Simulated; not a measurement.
# Neighbours in TiSi, shell by shell

TiSi (space group F4̄3m, No. 216), with a = 5.721 Å. Cell and atoms were relaxed with PBEsol.

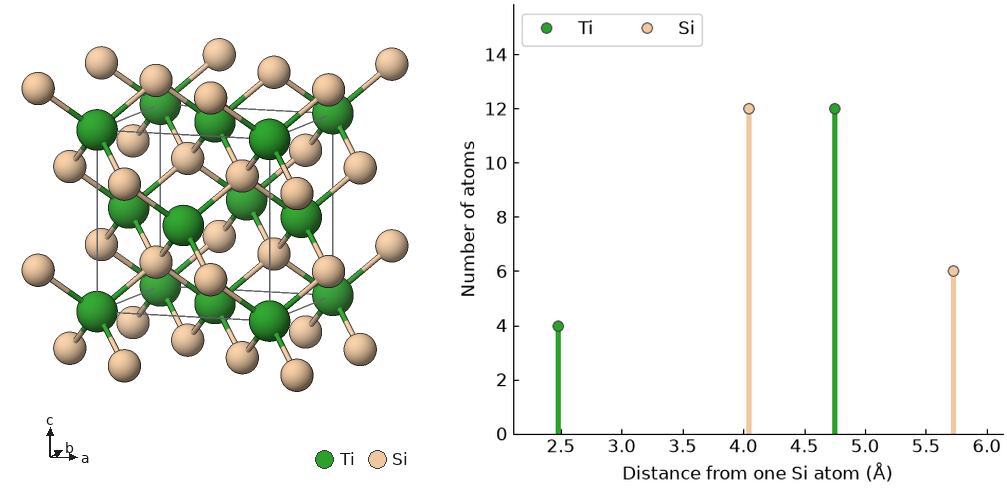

Counting outward from one Si, the atoms come in shells: 4 Ti at 2.48 Å, 12 Si at 4.05 Å, 12 Ti at 4.74 Å and 6 Si at 5.72 Å. These are the distances at which a pair distribution function of the crystal peaks. The nearest other Si atoms lie 4.05 Å away, 1.63 times as far as the first shell.

| distance (Å) | element | atoms |
| --- | --- | --- |
| 2.477 | Ti | 4 |
| 4.045 | Si | 12 |
| 4.743 | Ti | 12 |
| 5.721 | Si | 6 |

The structure was constructed for the calculation and doesn't come from an experiment.

The run (cell relaxation, PBEsol, TiSi, 2 atoms, k-mesh 12×12×12, cutoff 420 eV) took 10 s on 2 threads of Arm Neoverse V2, shared host.
